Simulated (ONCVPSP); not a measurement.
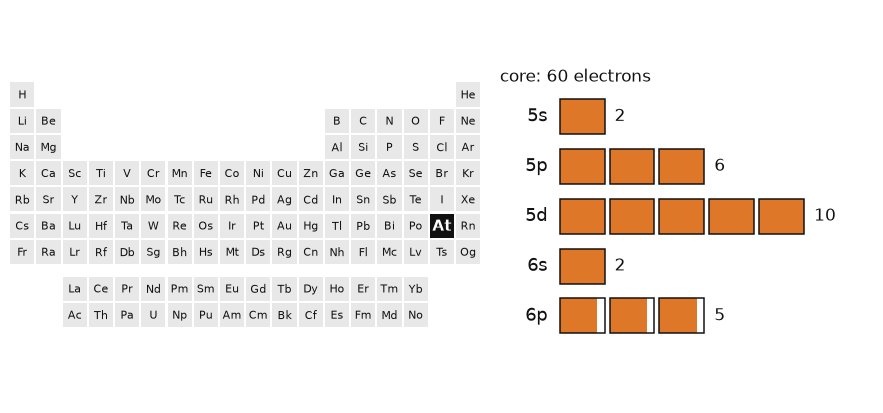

Left, the place of astatine in the periodic table; right, the valence shells of the reference configuration: a box for each of the 2l + 1 orbitals, shaded by the share of the shell that is filled, with the electron count at the right. The shells are those of the unaltered input.

Run report: At, pseudopotential generation

- system: astatine (At, Z = 85), core [Kr] 4d10 4f14, reference valence 5s2 5p6 5d10 6s2 6p5, valence charge 25. (This line and the method describe the unaltered input from which the odd one was made.)
- method: ONCV potential, PBE, fully relativistic, made with ONCVPSP 4.0.1

Input:
```
# ATOM AND REFERENCE CONFIGURATION
# atsym  z   nc   nv     iexc    psfile
  At 85.00   10    5        4      upf
#
#   n    l    f
    1    0    2.00
    2    0    2.00
    2    1    6.00
    3    0    2.00
    3    1    6.00
    3    2   10.00
    4    0    2.00
    4    1    6.00
    4    2   10.00
    4    3   14.00
    5    0    2.00
    5    1    6.00
    5    2   10.00
    6    0    2.00
    6    1    5.00
#
# PSEUDOPOTENTIAL AND OPTIMIZATION
# lmax
    2
#
#   l,   rc,      ep,       ncon, nbas, qcut
    0    1.10    0.00    3    8   10.60
    1    1.55    0.00    4    9    1.00
    2    1.25    0.00    4    9    8.20
#
# LOCAL POTENTIAL
# lloc, lpopt,  rc(5),   dvloc0
    4    3    0.75   -1.00
#
# VANDERBILT-KLEINMAN-BYLANDER PROJECTORs
# l, nproj, debl
    0    3    0.40
    1    2    3.00
    2    2    2.10
#
# MODEL CORE CHARGE
# icmod, fcfact, rcfact
    2    0.35    0.85
#
# LOG DERIVATIVE ANALYSIS
# epsh1, epsh2, depsh
   -8.00    5.00    0.04
#
# OUTPUT GRID
# rlmax, drl
    6.00    0.01
#
# TEST CONFIGURATIONS
# ncnf
    4
# nvcnf
#   n    l    f
    5
    5    0    2.00
    5    1    6.00
    5    2   10.00
    6    0    2.00
    6    1    4.00
#
    5
    5    0    2.00
    5    1    6.00
    5    2   10.00
    6    0    2.00
    6    1    3.00
#
    5
    5    0    2.00
    5    1    6.00
    5    2   10.00
    6    0    2.00
    6    1    2.00
#
    5
    5    0    2.00
    5    1    6.00
    5    2    9.00
    6    0    2.00
    6    1    6.00
#
```

Launched with:
```bash
oncvpspr.x < At.dat > At.out
```

Log (extracts):
```
ONCVPSP  (Optimized Norm-Conservinng Vanderbilt PSeudopotential)
relativistic version 4.0.1

#   n    l    f        energy (Ha)
    1    0    2.00    -3.5190512D+03
    2    0    2.00    -6.3733123D+02
    2    1    6.00    -5.1719035D+02    -6.1276679D+02
    3    0    2.00    -1.5546750D+02
    3    1    6.00    -1.2282496D+02    -1.4437183D+02
    3    2   10.00    -1.0029304D+02    -1.0482203D+02
    4    0    2.00    -3.6608324D+01
    4    1    6.00    -2.6363964D+01    -3.1744648D+01
    4    2   10.00    -1.7495770D+01    -1.8498715D+01
    4    3   14.00    -7.0090931D+00    -7.2477104D+00
    5    0    2.00    -6.8249729D+00
    5    1    6.00    -3.9942651D+00    -5.0896542D+00
    5    2   10.00    -1.3886953D+00    -1.5324458D+00
    6    0    2.00    -7.0694172D-01
    6    1    5.00    -2.1647346D-01    -3.2533481D-01

Reference configufation results
  iterations    25
  all-electron total energy (Ha)   -2.29276383D+04

Begin loop to  construct optimized pseudo wave functions
and semi-local pseudopoentials for all angular momenta

WARNING wellstate: negative energy specified for n= 7 l=  0
WARNING scattering state with energy  0.25000000
WARNING will be used for the first projector

   Wellstate for l =  0  n =  7 kap= -1
     eigenvalue =   0.2500
     asymptotic potential =   0.7500
     half-point radius =  5.3626

Calculating optimized projector #   1

 for l=   0

    Fraction of norm inside rc  0.891213
    Optimizing pswf for qcut=  10.61 a_B^-1,  ecut=  56.31 Ha
    Residual kinetic energy error=  1.54D-05 Ha

    Energy error per electron        Cutoff
         Ha          eV             Ha
         0.01000     0.27211       37.58
         0.00100     0.02721       45.23
         0.00010     0.00272       51.15
         0.00001     0.00027       70.04

Calculating optimized projector #   2

 for l=   0

    Fraction of norm inside rc  0.071040
    Optimizing pswf for qcut=  10.61 a_B^-1,  ecut=  56.31 Ha
    Residual kinetic energy error=  1.38D-05 Ha

    Energy error per electron        Cutoff
         Ha          eV             Ha
         0.01000     0.27211       35.23
         0.00100     0.02721       44.22
         0.00010     0.00272       50.91
         0.00001     0.00027       59.38

Calculating optimized projector #   3

 for l=   0

    Fraction of norm inside rc  0.019467
    Optimizing pswf for qcut=  10.61 a_B^-1,  ecut=  56.31 Ha
    Residual kinetic energy error=  4.91D-06 Ha

    Energy error per electron        Cutoff
         Ha          eV             Ha
         0.01000     0.27211       29.70
         0.00100     0.02721       40.62
         0.00010     0.00272       48.00
         0.00001     0.00027       54.27

Calculating optimized projector #   1

 for l=   1

    Fraction of norm inside rc  0.966481
    Optimizing pswf for qcut=   1.00 a_B^-1,  ecut=   0.50 Ha
    Residual kinetic energy error=  3.18D+00 Ha

    Energy error per electron        Cutoff
         Ha          eV             Ha
         0.01000     0.27211       98.30
         0.00100     0.02721      116.32
         0.00010     0.00272      149.66

Calculating optimized projector #   2

 for l=   1

    Fraction of norm inside rc  0.077575
    Optimizing pswf for qcut=   1.00 a_B^-1,  ecut=   0.50 Ha
    Residual kinetic energy error=  6.94D-01 Ha

    Energy error per electron        Cutoff
         Ha          eV             Ha
         0.01000     0.27211       12.45
         0.00100     0.02721       39.97
         0.00010     0.00272      131.82
         0.00001     0.00027      154.92

Calculating optimized projector #   1

 for l=   1

    Fraction of norm inside rc  0.985333
    Optimizing pswf for qcut=   1.00 a_B^-1,  ecut=   0.50 Ha
    Residual kinetic energy error=  3.67D+00 Ha

    Energy error per electron        Cutoff
         Ha          eV             Ha
         0.01000     0.27211      105.44
         0.00100     0.02721      120.83
         0.00010     0.00272      161.31

Calculating optimized projector #   2

 for l=   1

    Fraction of norm inside rc  0.140397
    Optimizing pswf for qcut=   1.00 a_B^-1,  ecut=   0.50 Ha
    Residual kinetic energy error=  1.07D+00 Ha

    Energy error per electron        Cutoff
         Ha          eV             Ha
         0.01000     0.27211       15.86
         0.00100     0.02721       45.16
         0.00010     0.00272      100.65
         0.00001     0.00027      145.67

   Wellstate for l =  2  n =  6 kap= -3
     eigenvalue =   0.7113
     asymptotic potential =   1.2113
     half-point radius =  3.0735

Calculating optimized projector #   1

 for l=   2

    Fraction of norm inside rc  0.656872
    Optimizing pswf for qcut=   8.19 a_B^-1,  ecut=  33.53 Ha
    Residual kinetic energy error=  6.14D-05 Ha

    Energy error per electron        Cutoff
         Ha          eV             Ha
         0.01000     0.27211       23.23
         0.00100     0.02721       28.36
         0.00010     0.00272       32.92
         0.00001     0.00027       69.23

Calculating optimized projector #   2

 for l=   2

    Fraction of norm inside rc  0.083868
    Optimizing pswf for qcut=   8.19 a_B^-1,  ecut=  33.53 Ha
    Residual kinetic energy error=  2.75D-05 Ha

    Energy error per electron        Cutoff
         Ha          eV             Ha
         0.01000     0.27211       20.67
         0.00100     0.02721       26.41
         0.00010     0.00272       31.02
         0.00001     0.00027       43.47

   Wellstate for l =  2  n =  6 kap=  2
     eigenvalue =   0.5676

Calculating optimized projector #   1

 for l=   2

    Fraction of norm inside rc  0.691327
    Optimizing pswf for qcut=   8.19 a_B^-1,  ecut=  33.53 Ha
    Residual kinetic energy error=  1.55D-04 Ha

    Energy error per electron        Cutoff
         Ha          eV             Ha
         0.01000     0.27211       24.67
         0.00100     0.02721       29.81
         0.00010     0.00272       35.02
         0.00001     0.00027       69.26

Calculating optimized projector #   2

 for l=   2

    Fraction of norm inside rc  0.080491
    Optimizing pswf for qcut=   8.19 a_B^-1,  ecut=  33.53 Ha
    Residual kinetic energy error=  6.72D-05 Ha

    Energy error per electron        Cutoff
         Ha          eV             Ha
         0.01000     0.27211       21.83
         0.00100     0.02721       27.92
         0.00010     0.00272       32.88
         0.00001     0.00027       48.55

Construct Vanderbilt / Kleinmman-Bylander projectors

B matrix Hermiticity error, ll=  0  kap= -1
   1   2    2.0682D-03
   1   3   -1.2480D-03
   2   3    7.0005D-05

  Orthonormal projector coefficients  3.8803E+01  8.5649E+00  1.5859E+00

B matrix Hermiticity error, ll=  1  kap= -2
   1   2    7.2341D-04

  Orthonormal projector coefficients  1.9571E+01 -1.1527E+01

B matrix Hermiticity error, ll=  1  kap=  1
   1   2    1.1553D-03

  Orthonormal projector coefficients  2.1351E+01 -8.5929E+00

B matrix Hermiticity error, ll=  2  kap= -3
   1   2    4.2354D-04

  Orthonormal projector coefficients  1.4546E+01  1.6469E+00

B matrix Hermiticity error, ll=  2  kap=  2
   1   2    4.6052D-04

  Orthonormal projector coefficients  1.4580E+01  1.7098E+00

 Orthonormal scalar projector coefficients, l =  1
  2.0031E+01 -1.0290E+01 -1.9965E-01  7.4685E-02

 Orthonormal spin-orbit projector coefficients, l =  1
 -4.5183E+00  1.7117E+00 -1.4400E+00  1.1039E+00

 Orthonormal scalar projector coefficients, l =  2
  1.4550E+01  1.6709E+00  1.0821E-02  2.3399E-04

 Orthonormal spin-orbit projector coefficients, l =  2
 -3.5911E-01  2.4611E-01  7.8198E-02 -3.9583E-03

Model core correction analysis
  based on d2Exc/dn_idn_j

d2excae - all-electron derivatives

   -2.658852D-02   -2.251408D-02   -1.439252D-02   -2.469045D-03
   -1.408789D-03
   -2.251412D-02   -2.124807D-02   -1.608176D-02   -3.003284D-03
   -1.429677D-03
   -1.439256D-02   -1.608178D-02   -1.619827D-02   -6.489497D-03
   -2.874986D-03
   -2.469046D-03   -3.003257D-03   -6.489412D-03   -1.654734D-02
   -1.227392D-02
   -1.408799D-03   -1.429676D-03   -2.874962D-03   -1.227392D-02
   -1.367744D-02

d2excps - pseudofunction derivatives with no core correction

   -4.794147D-02   -3.346827D-02   -2.397558D-02   -4.952043D-03
   -3.310883D-03
   -3.346898D-02   -3.111179D-02   -2.461007D-02   -4.603809D-03
   -2.265093D-03
   -2.397618D-02   -2.461020D-02   -2.282257D-02   -9.154501D-03
   -3.813847D-03
   -4.952248D-03   -4.603700D-03   -9.154280D-03   -2.227342D-02
   -1.653601D-02
   -3.310953D-03   -2.265066D-03   -3.813740D-03   -1.653583D-02
   -1.936809D-02

rms 2nd derivative error    7.238306E-03

amplitude prefactor, scale prefactor
   12.1160    1.1496

d2excps - pseudofunction derivatives with core correction

   -3.278712D-02   -2.594558D-02   -1.962730D-02   -2.844585D-03
   -1.513773D-03
   -2.594564D-02   -2.776264D-02   -2.281411D-02   -3.533206D-03
   -1.250491D-03
   -1.962742D-02   -2.281421D-02   -2.181866D-02   -8.547095D-03
   -3.460112D-03
   -2.844564D-03   -3.533075D-03   -8.546871D-03   -2.197120D-02
   -1.623245D-02
   -1.513783D-03   -1.250461D-03   -3.460017D-03   -1.623228D-02
   -1.842392D-02

rms 2nd derivative error    3.872084E-03

Pseudoatom total energy -262.760900

Diagnostic tests using Vanderbilt-Kleinman-Bylander pseudopotentials
  relativistic with J = L +/- 1/2 projectors

   l  kap   rcore       rmatch      e in        delta e    norm test   slope test

   0  -1   1.1052282   1.1387853  -6.8249729   0.0000384   1.0004347   1.0004500
   0  -1   1.1052282   1.1387853  -0.7069417   0.0000471   1.0001459   1.0001369
   0  -1   1.1052282   1.1387853   0.2500000   0.0001385   1.0008934   1.0008934

   1  -2   1.5543071   1.6014993  -3.9942651  -0.0000122   1.0003444   1.0003341
   1   1   1.5543071   1.6014993  -5.0896542  -0.0000035   1.0003950   1.0003626
   1  -2   1.5543071   1.6014993  -0.2164735   0.0002282   1.0098319   1.0085658
   1   1   1.5543071   1.6014993  -0.3253348   0.0000206   1.0000627   1.0000577

   2  -3   1.2531687   1.2912176  -1.3886953  -0.0000374   1.0002103   1.0002836
   2   2   1.2531687   1.2912176  -1.5324458   0.0000217   1.0002339   1.0002249
   2  -3   1.2531687   1.2912176   0.7113047   0.0000144   1.0005428   1.0005428
   2   2   1.2531687   1.2912176   0.6834496   0.0000196   1.0005657   1.0005657

Diagnostic tests using Vanderbilt-Kleinman-Bylander pseudopotentials
  relativistic with scalar and spin-orbit non-local projectors

   l  kap   rcore       rmatch      e in        delta e    norm test   slope test

   0  -1   1.1052282   1.1387853  -6.8249729   0.0000384   1.0004347   1.0004500
   0  -1   1.1052282   1.1387853  -0.7069417   0.0000471   1.0001459   1.0001369
   0  -1   1.1052282   1.1387853   0.2500000   0.0001385   1.0008934   1.0008934

   1  -2   1.5543071   1.6014993  -3.9942651  -0.0000122   1.0003444   1.0003341
   1   1   1.5543071   1.6014993  -5.0896542  -0.0000035   1.0003950   1.0003626
   1  -2   1.5543071   1.6014993  -0.2164735   0.0002282   1.0098319   1.0085658
   1   1   1.5543071   1.6014993  -0.3253348   0.0000206   1.0000627   1.0000577

   2  -3   1.2531687   1.2912176  -1.3886953  -0.0007862   1.0001939   0.9996670
   2   2   1.2531687   1.2912176  -1.5324458  -0.0007330   1.0002201   0.9997018
   2  -3   1.2531687   1.2912176   0.7113047  -0.0007146   1.0004267   1.0004267
   2   2   1.2531687   1.2912176   0.6834496  -0.0005996   1.0004408   1.0004408

Ghost test for J = L + 1/2

 Testing for bound ghosts
   n   l    E NL Schr. Eq   E Basis Diag.   E Cutoff

   1   0       -6.824934       -6.824987    286.80
   2   0       -0.706895       -0.613947    286.80

   2   1       -3.994277       -3.994175    165.06
       1                       -0.229665    165.06  WARNING - GHOST(-)
   3   1       -0.216245       -0.168688    165.06

   3   2       -1.388733       -1.388016    282.41

 Testing for highly-localized positive-energy ghosts
       l    <radius>/rc     E Basis Diag.   E Cutoff

       0        0.183823        4.645966    286.80  WARNING - GHOST(+)

Ghost test for J = L - 1/2

 Testing for bound ghosts
   n   l    E NL Schr. Eq   E Basis Diag.   E Cutoff

   1   0       -6.824934       -6.824987    286.80
   2   0       -0.706895       -0.613947    286.80

   2   1       -5.089658       -5.089461    165.06
   3   1       -0.325314       -0.301483    165.06

   3   2       -1.532424       -1.531956    282.41

 Testing for highly-localized positive-energy ghosts
       l    <radius>/rc     E Basis Diag.   E Cutoff

       0        0.183823        4.645966    286.80  WARNING - GHOST(+)

       1        0.291671        4.728837    165.06  WARNING - GHOST(+)

Test configuration 0

   n   l kap    f        eae           eps        diff
   1   0  -1  2.0000-3519.05121275
   2   0  -1  2.0000 -637.33122823
   2   1  -2  4.0000 -517.19035375
   2   1   1  2.0000 -612.76679371
   3   0  -1  2.0000 -155.46750179
   3   1  -2  4.0000 -122.82495921
   3   1   1  2.0000 -144.37182701
   3   2  -3  6.0000 -100.29304121
   3   2   2  4.0000 -104.82203475
   4   0  -1  2.0000  -36.60832367
   4   1  -2  4.0000  -26.36396444
   4   1   1  2.0000  -31.74464800
   4   2  -3  6.0000  -17.49577002
   4   2   2  4.0000  -18.49871518
   4   3  -4  8.0000   -7.00909311
   4   3   3  6.0000   -7.24771038
   5   0  -1  2.0000   -6.82497290   -6.82493448    3.84E-05
   5   1  -2  4.0000   -3.99426510   -3.99427735   -1.22E-05
   5   1   1  2.0000   -5.08965420   -5.08965770   -3.50E-06
   5   2  -3  6.0000   -1.38869534   -1.38873273   -3.74E-05
   5   2   2  4.0000   -1.53244576   -1.53242405    2.17E-05
   6   0  -1  2.0000   -0.70694172   -0.70689464    4.71E-05
   6   1  -2  3.3333   -0.21647346   -0.21624527    2.28E-04
   6   1   1  1.6667   -0.32533481   -0.32531421    2.06E-05

    Total energies and differences
      AE_ref= -2.29276383E+04  AE_tst= -2.29276383E+04  dif=  0.00E+00
      PS_ref= -2.62760900E+02  PS_tst= -2.62760900E+02  dif=  3.54E-07
      PSP excitation error= -3.54E-07

Test configuration 1

psatom_r: WARNING lschvkbb convergence error n,l,kap,iter=   3   1  -2


ea(ii),et,emin,emax -2.366830E-01 -2.603513E-01 -2.603513E-01 -2.603513E-01
run_config_r: WARNING for fully non-local PS atom,
 WARNING no output for configuration 2

Test configuration 2

psatom_r: WARNING lschvkbb convergence error n,l,kap,iter=   3   1  -2


ea(ii),et,emin,emax -2.447787E-01 -2.692566E-01 -2.692566E-01 -2.692566E-01
run_config_r: WARNING for fully non-local PS atom,
 WARNING no output for configuration 3

Test configuration 3

psatom_r: WARNING lschvkbb convergence error n,l,kap,iter=   3   1  -2


ea(ii),et,emin,emax -2.572645E-01 -2.829910E-01 -2.829910E-01 -2.829910E-01
run_config_r: WARNING for fully non-local PS atom,
 WARNING no output for configuration 4

Test configuration 4

psatom_r: WARNING lschvkbb convergence error n,l,kap,iter=   3   1  -2


ea(ii),et,emin,emax -2.219104E-01 -2.441014E-01 -2.441014E-01 -2.441014E-01
run_config_r: WARNING for fully non-local PS atom,
 WARNING no output for configuration 5
```

Outcome:

```tsv
quantity	value
outcome	generated, with a ghost state
ghost flags of the generator	1 GHOST(-), 3 GHOST(+)
hardware	1 CPU thread, shared host
wall time	4.6 s
```

What is odd here:

One thing in this input was made odd on purpose: qcut of l = 1 set to 1.00. The program ran to the end. The all-electron atom is untouched: its total energy equals that from the unaltered input (−22927.6383 Ha). The pseudo-atom's total energy moves by +2.6 Ha, so the potential, or the configuration in which it is tested, is another one. The potential has a bound ghost state, so it can't be used as it stands. Warnings of the program, in the generation or the tests: wellstate: negative energy specified for n= 7 l= 0.
